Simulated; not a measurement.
Ligand exchange: GaH2(CH3) + C2H5NO → GaH2(NH2) + C3H6O

Species: GaH2(CH3), singlet; C2H5NO (acetamide) `CC(N)=O`, singlet; GaH2(NH2), singlet; C3H6O (acetone) `CC(C)=O`, singlet. The partners trade CH3 for NH2: Ga–CH3 and C–NH2 bonds give way to Ga–NH2 and C–CH3.

Shapes, held fixed at every level: PBE0-D4/def2-TZVP. Flexible molecules stand in one conformer, not always the lowest. Programs: an electronic-structure code. Electronic energies: no zero-point or thermal term.

| level | kind | ΔE (kJ/mol) | less CCSD(T)/def2-TZVPP |
| --- | --- | --- | --- |
| HF/def2-SVP | Hartree–Fock | -11.1 | +13.2 |
| SPW92/def2-TZVPP | LDA | -5.9 | +18.4 |
| PBE-D4/def2-TZVPP | GGA | -9.5 | +14.8 |
| r2SCAN-D4/def2-TZVPP | meta-GGA | -12.5 | +11.8 |
| BHLYP-D4/def2-TZVPP | global hybrid | -16.1 | +8.2 |
| CCSD(T)/def2-SVP | coupled cluster or CI | -26.5 | -2.2 |
| CCSD/def2-SVP | coupled cluster or CI | -25.7 | -1.4 |
| CCSD(T)/def2-TZVPP | coupled cluster or CI | -24.3 | 0.0 |

The highest level, CCSD(T)/def2-TZVPP, gives ΔE = -24.3 kJ/mol; the levels span -26.5 to -5.9. The column of differences is taken from that level and isn't an error. No measured value is set beside it here. Relativity is left out for Ga. Outer-core shells of Ga are correlated, in sets that cover them unevenly.

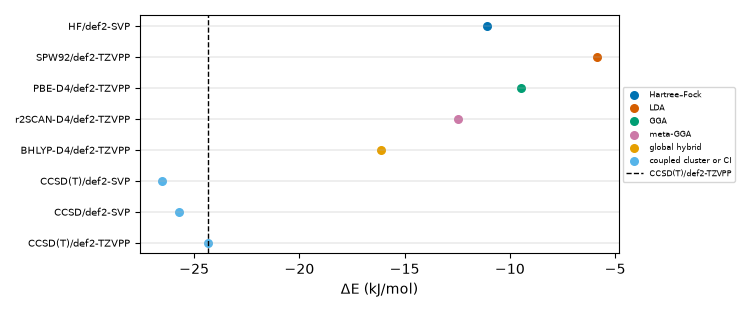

The values of the table, level by level.

Cost: 27 timed runs behind this (inputs of 6 to 10 atoms) took 0.25 s to 2.3 min of wall time each (median 1.9 s), on 2 to 4 threads of AMD EPYC 9R45 or Arm Neoverse V1 (where recorded). For example: PBE-D4/def2-TZVPP single point (4 runs), 0.4 to 2.9 s each; PBE0-D4/def2-TZVP vibrational analysis (3 runs), 11 s to 2.3 min each. Each time covers all that its run computed. Some hosts were shared, so the times are rough. The program was a development build.
